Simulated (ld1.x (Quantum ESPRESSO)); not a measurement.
Run report: La, pseudopotential generation

Lanthanum (La, Z = 57), core [Xe], reference valence 4f1 5d0 6s2 6p0, valence charge 3. Level asked for: ultrasoft potential, LDA (PZ), scalar-relativistic, made with ld1.x (Quantum ESPRESSO) 7.5.

The input:
```
 &input
   title='La', zed=57., rel=1, dft='PZ', iswitch=3,
   config='[Xe] 4f1 5d0 6s2 6p0',
   nld=4, rlderiv=4.60, eminld=-2.0, emaxld=5.0, deld=0.02
 /
 &inputp
   pseudotype=3, tm=.true., lloc=-1, rcloc=3.45,
   nlcc=.true., new_core_ps=.true.,
   file_pseudopw='La.UPF', file_wfcaegen='ae.wfc', file_wfcncgen='nc.wfc', file_beta='beta', file_chi='chi', file_wfcusgen='us.wfc'
 /
8
6S  1  0   2.00   0.00  3.15  4.25  0.0
6S  1  0   0.00   2.95  3.15  4.25  0.0
6P  2  1   0.00   0.00  2.70  3.50  0.0
6P  2  1   0.00   4.20  2.70  3.50  0.0
5D  3  2   0.00   0.00  3.30  4.15  0.0
5D  3  2   0.00   1.35  3.30  4.15  0.0
4F  4  3   1.00   0.00  1.60  1.90  0.0
4F  4  3   0.00   2.00  1.60  1.90  0.0
 &test
   configts(1)='4f1 5d0 6s2 6p0'
 /
```

Run as:
```bash
ld1.x < La.in > La.out
```

Log:
```
     Program LD1 v.7.5
     --------------------------- All-electron run ----------------------------

     La
     scalar relativistic calculation

     atomic number is 57.00
     dft =PZ   lsd =0 sic =0 latt =0  beta=0.20 tr2=1.0E-14
     Exchange-correlation= PZ
                           (   1   1   0   0   0   0   0)
     mesh =1253 r(mesh) = 100.17801 a.u. xmin = -7.00 dx = 0.01250
     1 Ry =  13.60569312 eV, c = 137.03599908

     n l     nl                  e(Ry)          e(Ha)          e(eV)
     1 0     1S 1( 2.00)     -2844.8626     -1422.4313    -38706.3271
     2 0     2S 1( 2.00)      -452.5492      -226.2746     -6157.2453
     2 1     2P 1( 6.00)      -405.7650      -202.8825     -5520.7142
     3 0     3S 1( 2.00)       -96.3154       -48.1577     -1310.4379
     3 1     3P 1( 6.00)       -81.3741       -40.6871     -1107.1513
     4 0     4S 1( 2.00)       -19.0276        -9.5138      -258.8836
     4 1     4P 1( 6.00)       -14.1772        -7.0886      -192.8901
     3 2     3D 1(10.00)       -59.8545       -29.9272      -814.3615
     5 0     5S 1( 2.00)        -2.6487        -1.3244       -36.0375
     5 1     5P 1( 6.00)        -1.4772        -0.7386       -20.0977
     4 2     4D 1(10.00)        -7.1644        -3.5822       -97.4771
     4 3     4F 1( 1.00)        -0.0002        -0.0001        -0.0026
     5 2     5D 1( 0.00)        -0.1695        -0.0848        -2.3062
     6 0     6S 1( 2.00)        -0.2578        -0.1289        -3.5079
     6 1     6P 1( 0.00)        -0.0973        -0.0487        -1.3241

     final scf error:  3.0E-15 reached in  38 iterations

     Etot =  -16973.702761 Ry,   -8486.851381 Ha, -230938.990933 eV

     Ekin =   17950.350875 Ry,    8975.175437 Ha,  244226.965451 eV
     Encl =  -41114.230265 Ry,  -20557.115132 Ha, -559387.599970 eV
     Eh   =    6584.089514 Ry,    3292.044757 Ha,   89581.101419 eV
     Exc  =    -393.912885 Ry,    -196.956443 Ha,   -5359.457833 eV

     normalization and overlap integrals

     s(1S/1S) =  1.000000  <r> =   0.0251  <r2> =    0.0009  r(max) =   0.0161
     s(2S/2S) =  1.000000  <r> =   0.1075  <r2> =    0.0136  r(max) =   0.0914
     s(2P/2P) =  1.000000  <r> =   0.0943  <r2> =    0.0108  r(max) =   0.0729
     s(3S/3S) =  1.000000  <r> =   0.2856  <r2> =    0.0932  r(max) =   0.2610
     s(3P/3P) =  1.000000  <r> =   0.2835  <r2> =    0.0931  r(max) =   0.2546
     s(4S/4S) =  1.000000  <r> =   0.6559  <r2> =    0.4856  r(max) =   0.6108
     s(4P/4P) =  1.000000  <r> =   0.6957  <r2> =    0.5507  r(max) =   0.6341
     s(3D/3D) =  1.000000  <r> =   0.2601  <r2> =    0.0798  r(max) =   0.2111
     s(5S/5S) =  1.000000  <r> =   1.5846  <r2> =    2.8257  r(max) =   1.4290
     s(5P/5P) =  1.000000  <r> =   1.8586  <r2> =    3.9273  r(max) =   1.6192
     s(4D/4D) =  1.000000  <r> =   0.7737  <r2> =    0.6953  r(max) =   0.6750
     s(4F/4F) =  1.000029  <r> =   1.5767  <r2> =    4.2871  r(max) =   0.7745
     s(5D/5D) =  1.000000  <r> =   3.3684  <r2> =   13.8611  r(max) =   2.4156
     s(6S/6S) =  1.000000  <r> =   4.5823  <r2> =   23.7759  r(max) =   3.9332
     s(6P/6P) =  1.000000  <r> =   6.2062  <r2> =   43.9427  r(max) =   5.2433

     ------------------------ End of All-electron run ------------------------

     --------------------- Generating US pseudopotential ---------------------

      Generating local potential from pseudized AE potential:
      Matching radius rcloc =   3.4500

      Local pseudo, rcloc= 3.428 Estimated cut-off energy=     2.08 Ry

      Computing core charge for nlcc:

       r > 2.95 : true rho core
      Core charge pseudized with two Bessel functions
      Integrated core pseudo-charge :   8.09

      Wfc   6S  rcut= 3.180  Using Troullier-Martins method
      Wfc-us  6S rcutus= 4.293  Estimated cut-off energy=     6.78 Ry

      Wfc   6S  rcut= 3.180  Using Troullier-Martins method
      Wfc-us  6S rcutus= 4.293  Estimated cut-off energy=     3.50 Ry

      Wfc   6P  rcut= 2.670  Using Troullier-Martins method
      Wfc-us  6P rcutus= 3.515  Estimated cut-off energy=    13.41 Ry

      Wfc   6P  rcut= 2.670  Using Troullier-Martins method
      Wfc-us  6P rcutus= 3.515  Estimated cut-off energy=    12.73 Ry

      Wfc   5D  rcut= 3.261  Using Troullier-Martins method
      Wfc-us  5D rcutus= 4.187  Estimated cut-off energy=     6.62 Ry

      Wfc   5D  rcut= 3.261  Using Troullier-Martins method
      Wfc-us  5D rcutus= 4.187  Estimated cut-off energy=     6.69 Ry

      Wfc   4F  rcut= 1.619  Using Troullier-Martins method
      Wfc-us  4F rcutus= 1.881  Estimated cut-off energy=    44.46 Ry

      Wfc   4F  rcut= 1.619  Using Troullier-Martins method
      Wfc-us  4F rcutus= 1.881  Estimated cut-off energy=    38.47 Ry

       Warning: n=1, l=0 expected 0 nodes, found 1
       Setting wfc to zero for this iteration
       (This warning will only be printed once per wavefunction)

       Zero norm: self consistency problem; state:  3 (l=  0, j=0.0)

     ------------------- End of pseudopotential generation -------------------

     --------------------------- All-electron run ----------------------------

     La
     scalar relativistic calculation

     atomic number is 57.00
     dft =PZ   lsd =0 sic =0 latt =0  beta=0.20 tr2=1.0E-14
     Exchange-correlation= PZ
                           (   1   1   0   0   0   0   0)
     mesh =1253 r(mesh) = 100.17801 a.u. xmin = -7.00 dx = 0.01250
     1 Ry =  13.60569312 eV, c = 137.03599908

     n l     nl                  e(Ry)          e(Ha)          e(eV)
     1 0     1S 1( 2.00)     -2844.8626     -1422.4313    -38706.3271
     2 0     2S 1( 2.00)      -452.5492      -226.2746     -6157.2453
     2 1     2P 1( 6.00)      -405.7650      -202.8825     -5520.7142
     3 0     3S 1( 2.00)       -96.3154       -48.1577     -1310.4379
     3 1     3P 1( 6.00)       -81.3741       -40.6871     -1107.1513
     4 0     4S 1( 2.00)       -19.0276        -9.5138      -258.8836
     4 1     4P 1( 6.00)       -14.1772        -7.0886      -192.8901
     3 2     3D 1(10.00)       -59.8545       -29.9272      -814.3615
     5 0     5S 1( 2.00)        -2.6487        -1.3244       -36.0375
     5 1     5P 1( 6.00)        -1.4772        -0.7386       -20.0977
     4 2     4D 1(10.00)        -7.1644        -3.5822       -97.4771
     4 3     4F 1( 1.00)        -0.0002        -0.0001        -0.0026
     5 2     5D 1( 0.00)        -0.1695        -0.0848        -2.3062
     6 0     6S 1( 2.00)        -0.2578        -0.1289        -3.5079
     6 1     6P 1( 0.00)        -0.0973        -0.0487        -1.3241

     final scf error:  3.0E-15 reached in  38 iterations

     Etot =  -16973.702761 Ry,   -8486.851381 Ha, -230938.990933 eV

     Ekin =   17950.350875 Ry,    8975.175437 Ha,  244226.965451 eV
     Encl =  -41114.230265 Ry,  -20557.115132 Ha, -559387.599970 eV
     Eh   =    6584.089514 Ry,    3292.044757 Ha,   89581.101419 eV
     Exc  =    -393.912885 Ry,    -196.956443 Ha,   -5359.457833 eV

     normalization and overlap integrals

     s(1S/1S) =  1.000000  <r> =   0.0251  <r2> =    0.0009  r(max) =   0.0161
     s(2S/2S) =  1.000000  <r> =   0.1075  <r2> =    0.0136  r(max) =   0.0914
     s(2P/2P) =  1.000000  <r> =   0.0943  <r2> =    0.0108  r(max) =   0.0729
     s(3S/3S) =  1.000000  <r> =   0.2856  <r2> =    0.0932  r(max) =   0.2610
     s(3P/3P) =  1.000000  <r> =   0.2835  <r2> =    0.0931  r(max) =   0.2546
     s(4S/4S) =  1.000000  <r> =   0.6559  <r2> =    0.4856  r(max) =   0.6108
     s(4P/4P) =  1.000000  <r> =   0.6957  <r2> =    0.5507  r(max) =   0.6341
     s(3D/3D) =  1.000000  <r> =   0.2601  <r2> =    0.0798  r(max) =   0.2111
     s(5S/5S) =  1.000000  <r> =   1.5846  <r2> =    2.8257  r(max) =   1.4290
     s(5P/5P) =  1.000000  <r> =   1.8586  <r2> =    3.9273  r(max) =   1.6192
     s(4D/4D) =  1.000000  <r> =   0.7737  <r2> =    0.6953  r(max) =   0.6750
     s(4F/4F) =  1.000029  <r> =   1.5767  <r2> =    4.2871  r(max) =   0.7745
     s(5D/5D) =  1.000000  <r> =   3.3684  <r2> =   13.8611  r(max) =   2.4156
     s(6S/6S) =  1.000000  <r> =   4.5823  <r2> =   23.7759  r(max) =   3.9332
     s(6P/6P) =  1.000000  <r> =   6.2062  <r2> =   43.9427  r(max) =   5.2433

     ------------------------ End of All-electron run ------------------------

     Computing logarithmic derivative in   4.59845
       Zero norm: self consistency problem; state:  3 (l=  0, j=0.0)
       Zero norm: self consistency problem; state:  3 (l=  0, j=0.0)

       Warning: n=4, l=3 expected 0 nodes, found 1
       Setting wfc to zero for this iteration
       (This warning will only be printed once per wavefunction)

       Zero norm: self consistency problem; state:  1 (l=  3, j=0.0)
       Zero norm: self consistency problem; state:  3 (l=  0, j=0.0)
       Zero norm: self consistency problem; state:  1 (l=  3, j=0.0)
       Zero norm: self consistency problem; state:  3 (l=  0, j=0.0)
       Zero norm: self consistency problem; state:  1 (l=  3, j=0.0)
       Zero norm: self consistency problem; state:  3 (l=  0, j=0.0)
       Zero norm: self consistency problem; state:  1 (l=  3, j=0.0)
       Zero norm: self consistency problem; state:  3 (l=  0, j=0.0)

 %%%%%%%%%%%%%%%%%%%%%%%%%%%%%%%%%%%%%%%%%%%%%%%%%%%%%%%%%%%%%%%%%%%%%%%%%%%%%%
     Error in routine run_pseudo (1):
     Errors in PS-KS equation
 %%%%%%%%%%%%%%%%%%%%%%%%%%%%%%%%%%%%%%%%%%%%%%%%%%%%%%%%%%%%%%%%%%%%%%%%%%%%%%

     stopping ...
```

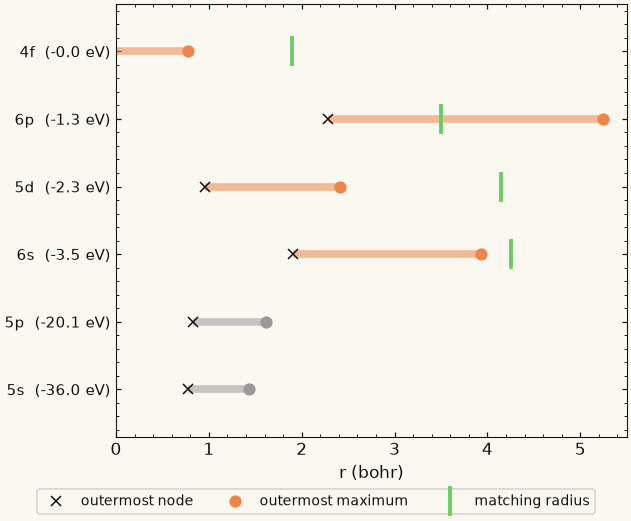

Outer shells of the all-electron reference atom: each bar runs from the outermost node (or the nucleus) to the outermost maximum of u(r); the tick is the radius chosen for the pseudo-wave. Shells without a tick have no pseudo-wave of their own. Levels, nodes and maxima are from ld1.x, scalar-relativistic.

- Radii against the shells: 6s: 4.25 bohr, outside the maximum; 5d: 4.15 bohr, outside the maximum; 6p: 3.50 bohr, between node and maximum; 4f: 1.90 bohr, outside the maximum.

Outcome:

- outcome: ended with an error
- hardware: 1 CPU thread, shared host
- wall time: 0.84 s

What went wrong:

The generator stopped with the message “run_pseudo: Errors in PS-KS equation”. In words: the pseudo-atom solver did not find the valence states with the expected number of nodes, which is the usual sign of a ghost state.
